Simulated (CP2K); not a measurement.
# C 1s spectrum of trimethylborane

The C K edge of one free molecule of trimethylborane (C₃H₉B), computed by linear-response time-dependent DFT in CP2K (PBE with 45 % exact exchange, aug-cc-pVDZ basis) at a relaxed geometry; the core level is corrected by the GW2X method. Each line is drawn as a Gaussian of 0.4 eV full width. The dashed line marks the ionisation threshold.

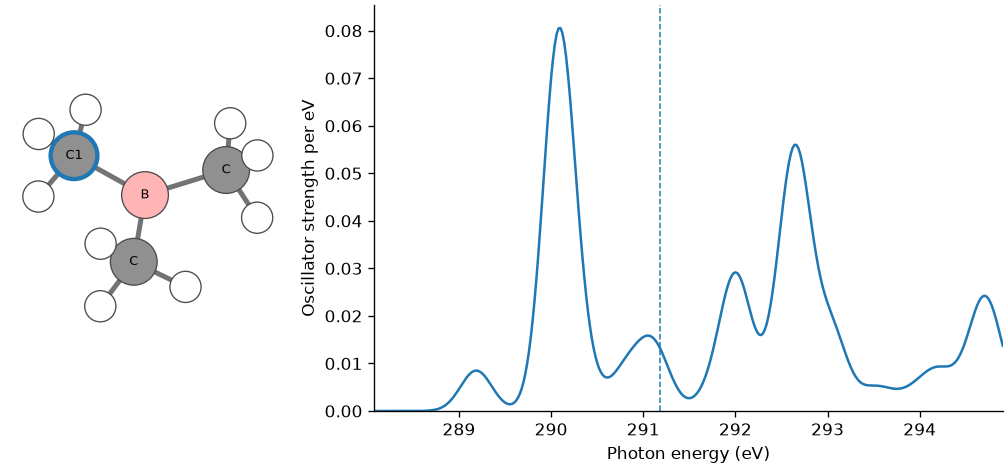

The first maximum, a weak one, lies at 289.2 eV, 2.0 eV below the threshold at 291.2 eV. C1 stands for three atoms with the same bonds; the curves are for one atom. Against measured spectra such C 1s lines come out up to 2.5 eV too high, by how much varies from molecule to molecule. Vibrations aren't included. Past the threshold the finite basis replaces the continuum by separate lines, which shouldn't be read one by one.

Run time: 22 s on 2 threads of Arm Neoverse V1, shared host (CP2K, core-level spectrum, PBEh(45%), all-electron, C3H9B, 13 atoms, basis aug-cc-pVDZ).
